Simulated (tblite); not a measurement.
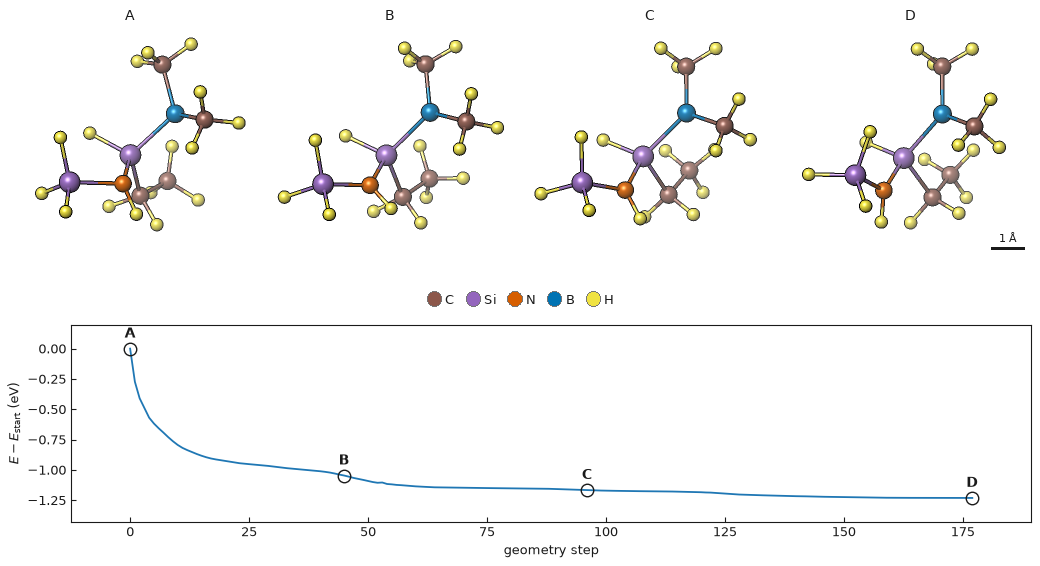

Frames of a relaxation of C₄H₁₆BNSi₂, marked on the history of the run. A ball-and-stick model, seen from a free direction.

Computed with GFN2-xTB geometry optimisation, gas phase in tblite. 

Question: What happens along the run?

Answer: The atom that moves furthest after the best rigid fit is an H atom (1.56 Å). Largest moves by element: H 1.56 Å, N 0.79 Å, B 0.49 Å, Si 0.48 Å, C 0.41 Å. Near-neighbour distances that change, for instance: C–Si 1.841 → 1.916 Å, N–Si 1.808 → 1.753 Å, B–Si 1.912 → 1.967 Å, C–H 1.127 → 1.091 Å. Bond angles that change, for instance: Si–N–Si 112.1° → 128.4°, C–B–C 112.1° → 119.1°, B–Si–H 110.0° → 116.8°. Among other motions, groups turn about C–C by about 45°, C–Si by about 30°. After 177 geometry steps the energy has fallen by 1.231 eV. The run took 2 s on 1 thread of Arm Neoverse V1 (shared host). From step 0 to 45: an H atom moves most (0.75 Å), energy −1.046 eV. From step 45 to 96: an H atom moves most (0.95 Å), energy −0.120 eV. From step 96 to 177: an H atom moves most (0.90 Å), energy −0.065 eV.
